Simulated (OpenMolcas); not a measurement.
**Run report: BF, excited-state calculation (part 1 of 3)**

- system: BF (13768-60-0), SMILES [B]F
- method: CASPT2/ANO-S-VDZ (OpenMolcas 26.06)

The geometry comes from this level: GFN2-xTB.

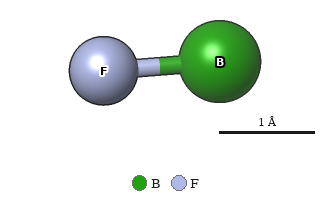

The structure (ball-and-stick view, seen at a tilt). Bond lengths as drawn: B–F 1.24 Å.

Results in brief

- outcome: converged
- total energy: −124.223437 hartree
- CASSCF energy: −124.127595 hartree
- basis functions: 18
- lowest singlet excitation: 6.69 eV
- hardware: 1 thread of Arm Neoverse V1, 24 GiB of memory available, shared host
- wall time: 5.7 s
- peak memory: 0.083 GiB

The input
```
&GATEWAY
 Coord
 2
 bohr
 B      0.00000000     0.00000000     0.00000000
 F      0.00000000     0.00000000     2.35155629
 Basis
 ANO-S-VDZ
 Group
 NoSym
 RICD

&SEWARD

&RASSCF
 FileOrb
 $CurrDir/step2.RasOrb
 Spin
 1
 Nactel
 10 0 0
 Inactive
 2
 Ras2
 8
 CIRoot
 3 3 1
 OrbListing
 Nothing
 OrbAppear
 Compact

&CASPT2
 Multistate
 all
 Imaginary
 0.2

&RASSI
 NrOfJobIphs
 1 all
 IphNames
 JOBMIX
 EJob
```

Launch command:
```bash
export MOLCAS_MEM=1860
pymolcas step3.input > step3.log
```

What the program printed
```
--- Start Module: gateway ---

                                              &GATEWAY

                       available to each process: 1.9 GB of memory, 1 thread

++    Symmetry information:
      ---------------------

                    Character Table for C1

                             E
                    a        1  x, y, xy, Rz, z, xz, Ry, yz, Rx, I
--

++    Basis set information:
      ----------------------

      Basis set label: B.ANO-S...3S2P.

      Electronic valence basis set:
      ------------------
      Associated Effective Charge   5.000000 au
      Associated Actual Charge      5.000000 au
      Nuclear Model: Point charge

      Shell  nPrim  nBasis  Cartesian Spherical Contaminant
         s      10       3        X
         p       6       2        X

      Basis set label: F.ANO-S...3S2P.

      Electronic valence basis set:
      ------------------
      Associated Effective Charge   9.000000 au
      Associated Actual Charge      9.000000 au
      Nuclear Model: Point charge

      Shell  nPrim  nBasis  Cartesian Spherical Contaminant
         s      10       3        X
         p       6       2        X
--

++    Molecular structure info:
      -------------------------

                    ************************************************
                    **** Cartesian Coordinates / bohr, angstrom ****
                    ************************************************

     Center  Label                x              y              z                     x              y              z
        1      B1               0.000000       0.000000       0.000000              0.000000       0.000000       0.000000
        2      F2               0.000000       0.000000       2.351556              0.000000       0.000000       1.244390
--

            Nuclear Potential Energy             19.13626316 au

--- Stop Module: gateway /rc=_RC_ALL_IS_WELL_ ---

--- Start Module: seward ---

                                              &SEWARD

                       available to each process: 1.9 GB of memory, 1 thread

               SEWARD will generate:
                  Multipole Moment integrals up to order  2
                  Kinetic Energy integrals
                  Nuclear Attraction integrals (point charge)
                  One-Electron Hamiltonian integrals
                  Velocity integrals
                  Orbital angular momentum around (  0.0000   0.0000   1.4888 )
                  Velocity quadrupole around (  0.0000   0.0000   1.4888 )
                  RI decomposed two-electron repulsion integrals stored Cholesky style
                   - acCD auxiliary basis
                   - CD Threshold:   1.00E-04

                   Integrals are discarded if absolute value <: 1.00E-14
                   Integral cutoff threshold is set to       <: 1.00E-16

            Nuclear Potential Energy             19.13626316 au

      Basis set specifications :
      Symmetry species         a
      Basis functions           18

--- Stop Module: seward /rc=_RC_ALL_IS_WELL_ ---

--- Start Module: rasscf ---

                                              &RASSCF

                       available to each process: 1.9 GB of memory, 1 thread

      Header of the ONEINT file:
      --------------------------

      OrdInt status: non-squared

      Cartesian coordinates in angstrom:
      -----------------------------------------------------
      No.  Label        X            Y            Z
      -----------------------------------------------------
       1   B1         0.00000000   0.00000000   0.00000000
       2   F2         0.00000000   0.00000000   1.24439000
      -----------------------------------------------------
      Nuclear repulsion energy =   19.13626316

++    Wave function specifications:
      -----------------------------

      Number of closed shell electrons           4
      Number of electrons in active shells      10
      Max number of holes in RAS1 space          0
      Max nr of electrons in RAS3 space          0
      Number of inactive orbitals                2
      Number of active orbitals                  8
      Number of secondary orbitals               8
      Spin quantum number                      0.0
      State symmetry                             1
--

++    Orbital specifications:
      -----------------------

      Symmetry species                           1
                                                 a
      Frozen orbitals                            0
      Inactive orbitals                          2
      Active orbitals                            8
      RAS1 orbitals                              0
      RAS2 orbitals                              8
      RAS3 orbitals                              0
      Secondary orbitals                         8
      Deleted orbitals                           0
      Number of basis functions                 18
--

++    CI expansion specifications:
      ----------------------------

      Number of CSFs                          1176
      Number of spin combinations             1596
      Number of determinants                  3136
      Number of root(s) required                 3
      Root chosen for geometry opt.              3
      CI roots used                              1     2     3
      weights                                0.333 0.333 0.333
      highest root included in the CI            3
      max. size of the explicit Hamiltonian    200
--

++    Optimization specifications:
      ----------------------------

      RASSCF algorithm: LK RI/DF
      Maximum number of macro iterations       200
      Maximum number of SX iterations          100
      Threshold for RASSCF energy            1.000E-08
      Threshold for max MO rotation          1.000E-01
      Threshold for max BLB element          1.000E-04
      Level shift parameter                  5.000E-01
      Make Quasi-Newton update
--

      The MO-coefficients are taken from the file:
      step2.RasOrb
      Title: RASSCF average (pseudo-natural) orbitals

      Total molecular charge    0.00

      ************************************************************************************************************************
      *                                            Wave function control section                                             *
      ************************************************************************************************************************

                                         RASSCF iterations: Energy and convergence statistics
                                         ----------------------------------------------------

          iter iter root      energy       change     param      element    value   shift minimum  type update hh:mm:ss
 Nr of preliminary CI iterations:   5
        1   1    4    0  -123.96060978    0.00E+00  -5.29E-04    2  10 1  4.92E-05   0.22   0.00    SX    NO    0:00:00
        2   1    4    0  -123.96060980   -1.56E-08* -1.09E-04    4  15 1  1.21E-05   0.22   0.00    SX    NO    0:00:00
        3   1    4    0  -123.96060980   -1.22E-09  -2.41E-05    4  15 1  4.32E-06   0.22   0.00    SX    NO    0:00:00
        4   6    4    0  -123.96061170   -1.90E-06* -4.88E-04    2  10 1 -4.75E-05   0.22   0.00    SX    NO    0:00:00
        5   2    4    0  -123.96061171   -1.24E-08* -2.13E-04    7  15 1 -1.19E-05   0.22   1.53    QN   YES    0:00:00
        6   2    3    0  -123.96061171   -2.52E-09  -2.12E-05    1  18 1 -3.90E-06   0.22   1.09    QN   YES    0:00:00
      Convergence after  6 iterations
        7   1    3    0  -123.96061171   -8.67E-11  -2.12E-05    7  15 1  1.35E-06   0.22   1.09    QN   YES    0:00:00

      ************************************************************************************************************************
                                                      Wave function printout:
                       occupation of active orbitals, and spin coupling of open shells (u,d: Spin up or down)
      ************************************************************************************************************************

      Note: transformation to natural orbitals
      has been made, which may change the order of the CSFs.

      printout of CI-coefficients larger than  0.05 for root  1
      energy=    -124.127595
      conf/sym  11111111     Coeff  Weight
             1  22222000  -0.96649 0.93411
             3  22220200   0.12044 0.01450
             6  22220020   0.12044 0.01450
             7  2222u00d  -0.05303 0.00281
            52  2u22d200   0.05332 0.00284
            57  2u22d020   0.05332 0.00284
           291  22uu2dd0   0.05375 0.00289

      printout of CI-coefficients larger than  0.05 for root  2
      energy=    -123.877120
      conf/sym  11111111     Coeff  Weight
             4  2222u0d0  -0.97952 0.95947
           194  2ud22020   0.05559 0.00309
           248  2022u0d2   0.05860 0.00343
           293  22uudd20   0.05092 0.00259

      printout of CI-coefficients larger than  0.05 for root  3
      energy=    -123.877120
      conf/sym  11111111     Coeff  Weight
             2  2222ud00  -0.97952 0.95947
           131  2u2d2200   0.05559 0.00309
           200  2ud2udud  -0.05045 0.00255
           246  2022ud02   0.05860 0.00343
           292  22uud2d0   0.05092 0.00259

      Natural orbitals and occupation numbers for root  1
      sym 1:   1.999658   1.980861   1.983169   1.983169   1.923847   0.053329   0.053329   0.022639

      Natural orbitals and occupation numbers for root  2
      sym 1:   1.999015   1.968650   1.986860   1.978959   1.003714   0.026170   1.011705   0.024926

      Natural orbitals and occupation numbers for root  3
      sym 1:   1.999015   1.968650   1.978959   1.986860   1.003714   1.011705   0.026170   0.024926

      ************************************************************************************************************************
      *                                                    Final results                                                     *
      ************************************************************************************************************************

++    Final optimization conditions:
      ------------------------------

      Average CI energy                            -123.96061171
      RASSCF energy for state  3                   -123.87712031
      Super-CI energy                                -0.00000000
      RASSCF energy change                            0.00000000
      Max change in MO coefficients               3.124E-05
      Max non-diagonal density matrix element    -2.115E-05
      Maximum BLB matrix element                  1.348E-06
      (orbital pair   7,  15 in symmetry   1)
      Norm of electronic gradient            6.178E-02
--

      Final state energy(ies):
      ------------------------

::    RASSCF root number  1 Total energy:   -124.12759452
::    RASSCF root number  2 Total energy:   -123.87712031
::    RASSCF root number  3 Total energy:   -123.87712031
      Von Neumann Entropy (Root   1) =  0.44407

      Mulliken population analysis for root number:  1
      -----------------------------------------------

++    Molecular charges:
      ------------------

      Mulliken charges per centre
      ---------------------------

                B1      F2
      Total    4.7753  9.2247

      N-E      0.2247 -0.2247

      Total electronic charge=   14.000000

      Total            charge=   -0.000000
--

      Expectation values of various properties for root number:  1
      -----------------------------------------------------------

++    Molecular properties:
      ---------------------

      Charge (e):
                      =   -0.0000
      Dipole Moment (debye):
      Origin of the operator (angstrom)=    0.0000    0.0000    0.7878
                   X=  6.0280E-15               Y=  1.0159E-14               Z=  1.2506E+00           Total=  1.2506E+00
      Quadrupole Moment (debye*angstrom):
      Origin of the operator (angstrom)=    0.0000    0.0000    0.7878
                  XX= -1.0829E+01              XY=  1.5838E-11              XZ=  4.9725E-15              YY= -1.0829E+01
                  YZ=  1.0553E-14              ZZ= -1.5976E+01
      In traceless form (debye*angstrom)
                  XX=  2.5736E+00              XY=  2.3757E-11              XZ=  7.4588E-15              YY=  2.5736E+00
                  YZ=  1.5829E-14              ZZ= -5.1472E+00
--

      LoProp population analysis for root number:  1
      -----------------------------------------------

++    LoProp analysis:
      ----------------

++    Static properties:
      ------------------

      LoProp Charges per center

                   B1       F2
      Nuclear      5.0000   9.0000
      Electronic  -4.8482  -9.1518

      Total        0.1518  -0.1518
--

      Natural Bond Order analysis for root number:  1
```
